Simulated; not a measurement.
**A ladder of settings on random diamond-structure alloy of Si and Ge (64 atoms)**

Aim: see how far forces, energy, pressure and gap of random diamond-structure alloy of Si and Ge (64 atoms) move when the settings change, and what each change costs. A setting counts as converged where the r.m.s. difference of forces stays under 1 % of the r.m.s. force.

Method: Kohn-Sham DFT, PBE, PAW (set soft_2), plane waves.

## 1. Set-up

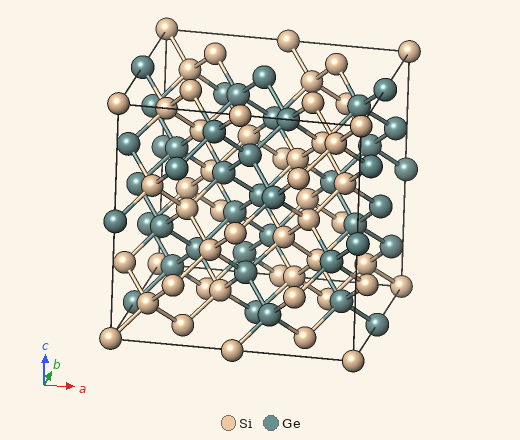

Start, viewed slightly off an axis; silicon light orange, germanium teal. Bonds to atoms that aren't drawn are left out. Some periodic images of atoms are drawn too.

The cell holds 64 atoms: 33 Si and 31 Ge. Its edges and angles: a = 11.082 Å, b = 11.082 Å, c = 11.082 Å, α = 90.0°, β = 90.0°, γ = 90.0°. It derives from Si (diamond-structure) and Ge, repeated 2×2×2. Diamond-structure Si, 2 x 2 x 2 conventional cells, 31 of 64 Si sites given to Ge at random (x = 0.484), lattice by Vegard's rule (a = 5.541 Å); minimised with a classical potential.

What the set-up can't give: The host structure and its lattice constant were typed by rule, without a check against the phase diagram. Sampling is at Γ alone, for a cell whose shortest periodic width is 11 Å.

## 2. Plane-wave single point

The first run fixes the reference, at a cutoff of 420 eV.

The input, input.yaml:

```yaml
crystal:
  lattice:
    - [11.082, 0.0, 0.0]
    - [0.0, 11.082, 0.0]
    - [0.0, 0.0, 11.082]
  atoms:
    - { symbol: Si, position: [0.99986, 0.00077, 0.00114] }
    - { symbol: Si, position: [0.12467, 0.12414, 0.12452] }
    - { symbol: Si, position: [0.00099, 0.24667, 0.2473] }
    - { symbol: Ge, position: [0.12489, 0.3697, 0.37452] }
    - { symbol: Si, position: [0.2486, 0.00279, 0.25047] }
    - { symbol: Si, position: [0.37333, 0.12268, 0.3763] }
    - { symbol: Si, position: [0.24792, 0.25008, 0.00258] }
    - { symbol: Si, position: [0.37433, 0.37226, 0.12411] }
    - { symbol: Ge, position: [0.00275, 0.00123, 0.49943] }
    - { symbol: Si, position: [0.12609, 0.12637, 0.62441] }
    - { symbol: Ge, position: [0.9995, 0.24914, 0.75061] }
    - { symbol: Si, position: [0.12756, 0.37308, 0.87517] }
    - { symbol: Ge, position: [0.24863, 0.99862, 0.74895] }
    - { symbol: Ge, position: [0.37408, 0.12431, 0.87846] }
    - { symbol: Si, position: [0.25019, 0.24542, 0.49972] }
    - { symbol: Ge, position: [0.37199, 0.37383, 0.62461] }
    - { symbol: Ge, position: [0.00052, 0.49784, 0.99823] }
    - { symbol: Ge, position: [0.1261, 0.62714, 0.12278] }
    - { symbol: Ge, position: [0.99975, 0.75448, 0.24911] }
    - { symbol: Si, position: [0.12849, 0.87665, 0.37449] }
    - { symbol: Ge, position: [0.25137, 0.49834, 0.24883] }
    - { symbol: Ge, position: [0.3753, 0.62709, 0.37622] }
    - { symbol: Si, position: [0.24855, 0.75349, 0.99813] }
    - { symbol: Ge, position: [0.37345, 0.87782, 0.12353] }
    - { symbol: Ge, position: [0.99828, 0.49744, 0.50123] }
    - { symbol: Ge, position: [0.12773, 0.62565, 0.62536] }
    - { symbol: Ge, position: [0.00114, 0.75214, 0.75278] }
    - { symbol: Si, position: [0.12395, 0.87723, 0.87864] }
    - { symbol: Si, position: [0.24865, 0.49799, 0.7518] }
    - { symbol: Ge, position: [0.37269, 0.62604, 0.8751] }
    - { symbol: Si, position: [0.25059, 0.75373, 0.49964] }
    - { symbol: Si, position: [0.37564, 0.87598, 0.62169] }
    - { symbol: Si, position: [0.50168, 0.99856, 0.99869] }
    - { symbol: Ge, position: [0.62656, 0.12267, 0.12376] }
    - { symbol: Ge, position: [0.49902, 0.24935, 0.25185] }
    - { symbol: Si, position: [0.62739, 0.37468, 0.37471] }
    - { symbol: Si, position: [0.75006, 0.99739, 0.24962] }
    - { symbol: Ge, position: [0.87365, 0.1259, 0.37284] }
    - { symbol: Si, position: [0.7525, 0.24661, 0.99849] }
    - { symbol: Ge, position: [0.87372, 0.37204, 0.12583] }
    - { symbol: Si, position: [0.49845, 0.99898, 0.49754] }
    - { symbol: Ge, position: [0.6265, 0.12269, 0.62276] }
    - { symbol: Ge, position: [0.50019, 0.24898, 0.75026] }
    - { symbol: Ge, position: [0.62882, 0.3747, 0.87529] }
    - { symbol: Si, position: [0.75001, 0.00089, 0.75421] }
    - { symbol: Si, position: [0.87546, 0.12252, 0.87687] }
    - { symbol: Si, position: [0.75016, 0.2522, 0.49916] }
    - { symbol: Si, position: [0.87159, 0.37385, 0.62601] }
    - { symbol: Ge, position: [0.50087, 0.50025, 0.00313] }
    - { symbol: Si, position: [0.62837, 0.62595, 0.12562] }
    - { symbol: Ge, position: [0.50298, 0.75191, 0.24919] }
    - { symbol: Si, position: [0.62453, 0.87892, 0.37464] }
    - { symbol: Si, position: [0.74717, 0.49861, 0.24885] }
    - { symbol: Ge, position: [0.87251, 0.62424, 0.37303] }
    - { symbol: Si, position: [0.74832, 0.75261, 0.00196] }
    - { symbol: Si, position: [0.87337, 0.87787, 0.12287] }
    - { symbol: Ge, position: [0.5029, 0.49956, 0.50067] }
    - { symbol: Si, position: [0.6261, 0.6241, 0.62689] }
    - { symbol: Ge, position: [0.50167, 0.75259, 0.74878] }
    - { symbol: Si, position: [0.62669, 0.87664, 0.87673] }
    - { symbol: Si, position: [0.74993, 0.50009, 0.74725] }
    - { symbol: Ge, position: [0.87113, 0.6255, 0.87535] }
    - { symbol: Ge, position: [0.74636, 0.75136, 0.50028] }
    - { symbol: Ge, position: [0.87379, 0.87766, 0.627] }
kpoints:
  mp_grid: { grid: [1, 1, 1] }
hamiltonian:
  xc: pbe
scf:
  occupations: { method: gaussian, width: 0.025 }
output:
  forces: true
  stress: true
  populations: intrinsic
  dos:
    method: { smearing: { sigma: 0.08 } }
    de: 0.1
    projected: { site_lists: { Ge: [Ge], Si: [Si] } }
  eigenvalues: true
  write_density: true
  write_potential: true
  volumetric_format: npy
  elf: true
```

The run is started by

```console
$ dft run input.yaml --threads 4 --pin off --max-ram 8192MiB --backend cpu --events-out ev --progress --plain --runs-dir out
```

Numbers of over 12 decimals in the logs are rounded to 6 here.

The program printed:

```text
Engine: dft, aarch64-unknown-linux-gnu
Pseudopotentials: kind: paw
Pseudopotential: Si, paw, valence charge 4, recommended cutoff 420 eV (normal), Si.paw
Pseudopotential: Ge, paw, valence charge 14, recommended cutoff 420 eV (normal), Ge.paw
[... 5 lines on functional and potentials left out ...]
Crystal: 64 atoms, lattice volume = 1360.988 Å³
Basis set: ecut = 420 eV, 26745 PW (Γ), exchange–correlation on 150×150×150 points (8 copies of the dense FFT grid, shifted against one another)
Bands: 347, of which v1, the nominal top of the filled ones, is band 283 counted from 1 (282 counted from 0)
Symmetry: 1 space group operations
Space group: P1 (ITA 1), of the structure as read, at distance tolerance 1.1e-4 Å
k-points: 1
[... 5 lines on functional and potentials left out ...]
Initial density: superposition of atomic densities (neutral atoms: chi_scale 0, normalization atom), corrected by the library's trained network
Initial wavefunctions: pseudopotential atomic-orbital guess
Functional: x = pbe(κ = 0.804, μ = 0.219515), c = pbe(β = 0.066725)
SCF iter   1: F=—  HF=-154117.124002 eV  |F-HF|=—  |Δ(HF+E_count)|=         —  Δρ=2.32e-3  dr2=1.25e-1  ethr=1.77e-3  ⟨swp⟩=6.0  Hψ=1227  notcnv=0  defer=29
preconditioner: auto → Resta (q_TF=auto, 2.357 Å⁻¹)  ε∞=5.0  [insulator: Δε(μ)=0.438 eV  Ē_g=8.077 eV  σ=0.025 eV  W_gap=1.00  n_scr=304 (ndim 8)  ℏωp=16.1 eV  f_vac=0.003  D(μ)=0.00/eV (n_scr^D=0)  ε∞_Penn≈5.0]
SCF iter   2: F=—  HF=-154117.091833 eV  |F-HF|=—  |Δ(HF+E_count)|=   3.22e-2  Δρ=1.34e-3  dr2=3.73e-2  ethr=2.21e-5  ⟨swp⟩=2.0  Hψ=692  notcnv=0  defer=49
SCF iter   3: F=—  HF=-154117.090418 eV  |F-HF|=—  |Δ(HF+E_count)|=   1.42e-3  Δρ=7.45e-4  dr2=8.64e-3  ethr=6.59e-6  ⟨swp⟩=2.0  Hψ=575  notcnv=0  defer=49
SCF iter   4: F=—  HF=-154117.085039 eV  |F-HF|=—  |Δ(HF+E_count)|=   5.38e-3  Δρ=2.01e-4  dr2=8.35e-4  ethr=1.53e-6  ⟨swp⟩=2.0  Hψ=575  notcnv=0  defer=49
SCF iter   5: F=—  HF=-154117.085573 eV  |F-HF|=—  |Δ(HF+E_count)|=   5.34e-4  Δρ=6.77e-5  dr2=6.49e-5  ethr=1.47e-7  ⟨swp⟩=2.0  Hψ=575  notcnv=0  defer=49
SCF iter   6: F=—  HF=-154117.085056 eV  |F-HF|=—  |Δ(HF+E_count)|=   5.17e-4  Δρ=1.39e-5  dr2=2.49e-6  ethr=1.15e-8  ⟨swp⟩=2.0  Hψ=420  notcnv=0  defer=49
SCF iter   7: F=—  HF=-154117.085061 eV  |F-HF|=—  |Δ(HF+E_count)|=   4.36e-6  Δρ=4.89e-6  dr2=2.80e-7  ethr=4.41e-10  ⟨swp⟩=2.0  Hψ=575  notcnv=0  defer=49
SCF iter   8: F=-154117.085061 eV  HF=-154117.085061 eV  |F-HF|=3.93e-8  |Δ(HF+E_count)|=   1.21e-7  Δρ=1.54e-6  dr2=3.30e-8  ethr=1.77e-11  ⟨swp⟩=20.0  Hψ=3206  notcnv=0
SCF 1 converged in 8 iterations: F = -154117.085061 eV  dr2 = 3.30e-8
  greatest PAW one-centre occupation: 0.998 electrons in one spin orbital (limit 2), on the Ge atom at site 42 (counted from 0), in its partial waves of l = 2
SCF converged after 8 iterations
Free energy (F): -154117.085061 eV
Harris-Foulkes:  -154117.085061 eV  (|F-HF|=3.93e-8)
Internal energy: -154117.085061 eV  (E = F + TS)
E sigma→0 (E₀):  -154117.085061 eV
Fermi energy:    7.719192 eV
--- Per-component energies (eV) ---
  E_band       = -4666.599425
  E_kinetic    = 4811.667983
  E_local      = -91273.312226  (includes V_loc(G=0)·N_el)
  E_nonlocal   = 13852.907551
  E_hartree    = 40664.006678
  E_xc         = -4165.671825
  E_vxc        = -3549.502635  (∫ρ·V_xc dr)
  E_paw        = -79566.900998  (= ΣΔE_a)
  E_vpaw       = -9836.384242  (= ΣTr[D̂ρ^β])
  E_aug_tail   = 0.009259  (compensation charges beyond the density's cutoff)
  E_ewald      = -38439.791482
  E_smearing   = -0.000000  (= −TS)
  E_closure    = 0.000000  (closes the sum)
  Σ components = -154117.085061   (vs F -154117.085061, Δ=0.00e0)
--- Forces (eV/Å), atoms counted from 1 ---
  atom   1  Si    -0.01880635    -0.02368434    -0.00741009
  atom   2  Si    -0.04966774     0.06897245     0.06230654
  atom   3  Si     0.00983332    -0.02647545    -0.02653320
  atom   4  Ge     0.02129508    -0.16836705    -0.01606375
  atom   5  Si    -0.00533151    -0.02645823     0.05322547
  atom   6  Si    -0.07691619    -0.02267118     0.05187302
  atom   7  Si     0.02658649     0.04006894    -0.01165381
  atom   8  Si    -0.06861316    -0.00056748     0.00239571
  atom   9  Ge     0.15523188     0.00897208     0.00446685
  atom  10  Si     0.06124327     0.00361524    -0.07823983
  atom  11  Ge     0.01194936     0.02239894    -0.03065879
  atom  12  Si     0.03589204     0.04123637     0.02708269
  atom  13  Ge    -0.06547976    -0.04705649    -0.05895833
  atom  14  Ge     0.01368727    -0.00206085     0.13264768
[...]
atom  63  Ge    -0.14528858     0.00709076     0.03078687
  atom  64  Ge    -0.05341904     0.05421714     0.08644948
  max |Σ_I F_I| component: 9.24e-6 eV/Å
--- Stress (GPa, compression-positive) ---
        2.859155      -0.002471       0.012040
       -0.002471       2.913535       0.006145
        0.012040       0.006145       2.924270
  P = ⅓ Tr σ = 2.8990 GPa (28.990 kbar)
--- Band table (eV) ---
  k-point 0: bands = ["-17.0444", "-17.0356", "-17.0307", "-17.0271", [... 331 levels ...], "11.8403", "11.8597", "11.8815", "11.9102", "11.9331", "11.9743", "11.9916", "12.0114", "12.0302", "12.0646", "12.0702", "12.0920"]
--- intrinsic populations: 64 sites ---
  site symbol       q [e]
     0     Si      4.0031
     1     Si      4.0022
     2     Si      3.9418
[...]
63     Ge     14.0187
  spilling = 0.000000 (of n_electrons = 566.000000)
```

Elapsed: 16 s, on 4 threads of Arm Neoverse V2, shared host; peak memory 1.6 GiB.

Reading the cycles: dr2 is the Hartree energy of the density residual (eV), the measure of convergence; HF is the Harris–Foulkes estimate of the energy, which meets the free energy F at convergence.

Read from the output:

| Quantity | Value |
| --- | --- |
| free energy | -154117.0851 eV |
| free energy per atom | -2408.0795 eV/atom |
| SCF cycles | 8 |
| pressure | 2.899 GPa |
| r.m.s. force component | 0.05693 eV/Å |
| longest force | 0.1705 eV/Å |
| Fermi energy | 7.719 eV |
| gap (highest filled to lowest empty level) | 0.4241 eV |

The r.m.s. force component of 0.057 eV/Å and the pressure of 2.9 GPa set the scale for the differences below.

## 3. Dispersion D4

Semilocal functionals miss long-range dispersion, so a term for it is added. Such a term doesn't depend on the density, so the levels stay.

This step: Kohn-Sham DFT, PBE+D4, PAW (set soft_2), plane waves.

input.yaml, the sections that differ from step 2:

```yaml
hamiltonian:
  xc: pbe
  dispersion: d4
output:
  forces: true
  stress: true
  populations: intrinsic
  dos:
    method: { smearing: { sigma: 0.15 } }
    de: 0.1
    projected: { site_lists: { Ge: [Ge], Si: [Si] } }
  eigenvalues: true
# crystal, kpoints, scf: as in step 2
```

The program printed:

```text
[...]
Crystal: 64 atoms, lattice volume = 1360.988 Å³
Basis set: ecut = 420 eV, 26745 PW (Γ), exchange–correlation on 150×150×150 points (8 copies of the dense FFT grid, shifted against one another)
Bands: 347, of which v1, the nominal top of the filled ones, is band 283 counted from 1 (282 counted from 0)
Symmetry: 1 space group operations
[...]
k-points: 1
[...]
SCF iter   1: F=—  HF=-154138.254424 eV  |F-HF|=—  |Δ(HF+E_count)|=         —  Δρ=2.32e-3  dr2=1.25e-1  ethr=1.77e-3  ⟨swp⟩=6.0  Hψ=1227  notcnv=0  defer=29
[...]
SCF iter   7: F=—  HF=-154138.215483 eV  |F-HF|=—  |Δ(HF+E_count)|=   4.36e-6  Δρ=4.89e-6  dr2=2.80e-7  ethr=4.41e-10  ⟨swp⟩=2.0  Hψ=575  notcnv=0  defer=49
SCF iter   8: F=-154138.215483 eV  HF=-154138.215483 eV  |F-HF|=3.92e-8  |Δ(HF+E_count)|=   1.21e-7  Δρ=1.54e-6  dr2=3.30e-8  ethr=1.77e-11  ⟨swp⟩=16.0  Hψ=1575  notcnv=0
SCF 1 converged in 8 iterations: F = -154138.215483 eV  dr2 = 3.30e-8
[...]
SCF converged after 8 iterations
Free energy (F): -154138.215483 eV
[...]
Internal energy: -154138.215483 eV  (E = F + TS)
E sigma→0 (E₀):  -154138.215483 eV
Fermi energy:    7.719192 eV
[...]
Σ components = -154138.215483   (vs F -154138.215483, Δ=0.00e0)
--- Forces (eV/Å), atoms counted from 1 ---
  atom   1  Si    -0.01984824    -0.02247017    -0.00622417
  atom   2  Si    -0.05079334     0.06809936     0.06196682
  atom   3  Si     0.00736515    -0.02693719    -0.02526536
  atom   4  Ge     0.02230603    -0.16933491    -0.01628698
[...]
atom  64  Ge    -0.05197564     0.05321862     0.08647739
  max |Σ_I F_I| component: 8.52e-6 eV/Å
--- Stress (GPa, compression-positive) ---
        0.415595      -0.002062       0.012696
       -0.002062       0.469985       0.004958
        0.012696       0.004958       0.481108
  P = ⅓ Tr σ = 0.4556 GPa (4.556 kbar)
--- Band table (eV) ---
[...]
--- intrinsic populations: 64 sites ---
  site symbol       q [e]
     0     Si      4.0031
     1     Si      4.0022
     2     Si      3.9418
[...]
63     Ge     14.0187
  spilling = 0.000000 (of n_electrons = 566.000000)
```

The job ended after 15 s (4 threads; peak memory 1.6 GiB).

Forces differ from the reference by 2.3 meV/Å r.m.s., 4.1 % of their size; the pressure by -2.4 GPa.

## 4. Support functions low

With localised support functions most steps grow linearly with size, though the diagonalisation grows faster unless the density matrix is cut; this run measures error and cost at this size.

This step: Kohn-Sham DFT, PBE, PAW (set soft_2), localised support functions (low).

input.yaml, the sections that differ from step 3:

```yaml
hamiltonian:
  xc: pbe
scf:
  occupations: { method: gaussian, width: 0.025 }
  eigensolver: { kind: { support_functions: { accuracy: low } } }
  max_iter: 150
output:
  forces: true
  stress: true
  populations: true
  dos:
    method: { smearing: { sigma: 0.15 } }
    de: 0.1
    projected: { site_lists: { Ge: [Ge], Si: [Si] } }
  eigenvalues: true
# crystal, kpoints: as in step 3
```

The program printed:

```text
Warning: scf.eigensolver.kind.support_functions: disabling space-group detection — the functions' gradient is summed over unrotated k-points, so no spatial operation reduces the k-mesh or symmetrises the density; time reversal is kept, so that k and −k are solved as one point where they differ and the mesh holds both, and exact exchange and, on two spinor components, a DFT+U term hold to it where the run has them: [...]
settings of this run that can trade accuracy for cost: scf.eigensolver.kind.support_functions; scf.eigensolver.kind.support_functions.accuracy: low [...]
[...]
Crystal: 64 atoms, lattice volume = 1360.988 Å³
Basis set: ecut = 420 eV, 26745 PW (Γ), exchange–correlation on 150×150×150 points (8 copies of the dense FFT grid, shifted against one another)
Bands: 340, of which v1, the nominal top of the filled ones, is band 283 counted from 1 (282 counted from 0)
Symmetry: 1 space group operations
k-points: 1
[...]
SCF iter   1: F=—  HF=-154107.779027 eV  |F-HF|=—  |Δ(HF+E_count)|=         —  Δρ=3.75e-2  dr2=1.76e1  ethr=1.00e-1
[...]
SCF iter  10: F=—  HF=-154117.114577 eV  |F-HF|=—  |Δ(HF+E_count)|=   1.24e-3  Δρ=3.48e-5  dr2=9.52e-6  ethr=2.98e-9  κ⁻¹=3.7e-7(r=7)
SCF iter  11: F=-154117.115551 eV  HF=-154117.115560 eV  |F-HF|=8.96e-6  |Δ(HF+E_count)|=   9.83e-4  Δρ=1.34e-5  dr2=1.15e-6  ethr=1.68e-9
SCF 1 converged in 11 iterations: F = -154117.133719 eV  dr2 = 1.15e-6
[...]
output.dos: on the support functions the solved levels are converged up to 2.813 eV from the Fermi level, so that the curves end at 1.982 eV, below the run's highest bands: a larger scf.n_extra_bands or scf.max_iter (beside forces or a stress its default or more) can extend them
SCF converged after 11 iterations
Stability not checked: this state was not tested for a lower state beside it, because the mixer in use, unlike msr1, does not test its closes by its own steps (another_mixer; see scf.mixing.algorithm and scf.lower_state_search)
Free energy (F): -154117.133719 eV
[...]
Internal energy: -154117.133719 eV  (E = F + TS)
E sigma→0 (E₀):  -154117.133719 eV
Fermi energy:    7.719034 eV
[...]
Σ components = -154117.133719   (vs F -154117.133719, Δ=0.00e0)
--- Forces (eV/Å), atoms counted from 1 ---
  atom   1  Si    -0.01883042    -0.02359892    -0.00742142
  atom   2  Si    -0.04968978     0.06899146     0.06237781
  atom   3  Si     0.01000466    -0.02664361    -0.02662070
  atom   4  Ge     0.02153261    -0.16851023    -0.01609383
[...]
atom  64  Ge    -0.05353084     0.05426943     0.08650744
  max |Σ_I F_I| component: 1.33e-3 eV/Å
--- Stress (GPa, compression-positive) ---
        2.865972      -0.002752       0.011819
       -0.002752       2.919643       0.006135
        0.011819       0.006135       2.930478
  P = ⅓ Tr σ = 2.9054 GPa (29.054 kbar)
--- Band table (eV) ---
[...]
--- Löwdin populations: 64 sites ---
  site symbol       q [e]
     0     Si      3.9688
     1     Si      3.9681
     2     Si      3.9143
[...]
63     Ge     13.9935
  spilling = 0.003220 (of n_electrons = 566.000000)
[...]
```

Elapsed: 1.8 min, on 4 threads; peak memory 2.5 GiB; 7 min of CPU time.

The program notes that the band table was not solved further than the SCF left it and it switched symmetry off.

Keys that differ from the reference: support_functions.accuracy = "low" and scf.max_iter = 150.

Forces differ from the reference by 0.20 meV/Å r.m.s., 0.34 % of their size, within a tolerance of 1 %; the energy by -0.76 meV/atom. It took 1.8 min and 11 cycles; the reference's time can't be set against it, since the two runs asked for unlike analyses.

[end of part 1 of 3]

[Logs are printed without paths, hosts, clocks, repeated set-up lines and the standing remarks that a program may print on its own settings, such as how far it seeks lower states.]

[Hosts, paths, dates, database ids (printed as entryN), source tags and the programs' standing remarks are cut or masked in the printed files.]
